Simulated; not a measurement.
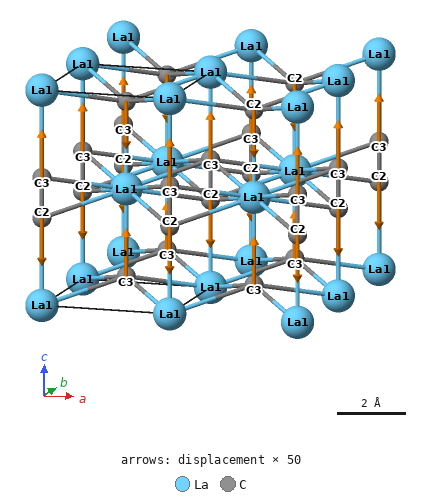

A relaxation of a crystal of LaC2 (a generated structure, set up in I4/mmm) (coarse preliminary run). The starting structure is drawn; orange arrows show the displacements (the part carried along by the change of the cell is left out), magnified 50 times.

The picture is a ball-and-stick view of the conventional cell (2 times the calculation's cell), repeated 2 × 2 × 1 with one cell outlined, seen slightly off an axis. Lengths and directions refer to the drawn axes.

Computed with DFT PBE, scalar-relativistic, plane waves, PAW.

The input:
```yaml
crystal:
  lattice:
    - [-1.9791042372, 1.9791042372, 3.245934456]
    - [1.9791042372, -1.9791042372, 3.245934456]
    - [1.9791042372, 1.9791042372, -3.245934456]
  atoms:
    - { symbol: La, position: [0.0, 0.0, 0.0] }
    - { symbol: C, position: [0.406, 0.406, 0.0] }
    - { symbol: C, position: [0.594, 0.594, 0.0] }
basis:
  ecutwfc: 420
kpoints:
  mp_grid: { grid: [8, 8, 8] }
hamiltonian:
  xc: pbe
scf:
  occupations: { method: gaussian, width: 0.1 }
output:
  forces: true
  stress: true
  eigenvalues: true
relax:
  adjacent_minimum: "off"
  f_tol: 0.05
  max_steps: 80
  cell: { stress_tol: 0.5 }
```

Run as
```bash
dft run input.yaml --threads 2 --pin off --max-ram 5632MiB --backend cpu --events-out ev --progress --plain --runs-dir out
```

> Which element moves most?

Carbon: up to 0.029 Å, against 0.000 Å for lanthanum.

> Describe the change and its energy.

The largest moves relative to the cell, 0.029 Å, are those of C2 and C3. C2 goes along −c. La stays in place. Cell: a = b 3.958 → 3.956 Å (−0.1 %), c 6.492 → 6.574 Å (+1.3 %). Volume +1.1 %. Some distances before and after: C2–C3 1.220 → 1.294 Å, La1–C2 2.865 → 2.871 Å, La1–C2 (another image) 2.636 → 2.640 Å. The space group stays I4/mmm (No. 139). After 3 accepted moves (4 points after the start) the energy has fallen by 63.6 meV per atom. Largest force component: 5.5 eV/Å at the start, 0.014 eV/Å at the end. Pressure: 7.59 GPa at the start and −0.14 GPa at the end. At 1 point the geometry stayed and the basis and grid were re-selected for the new cell (energy shift of 0.2 meV per atom at most each time). The run took 6.2 s on 2 threads of Arm Neoverse V2 (shared host), peak memory 0.37 GiB.
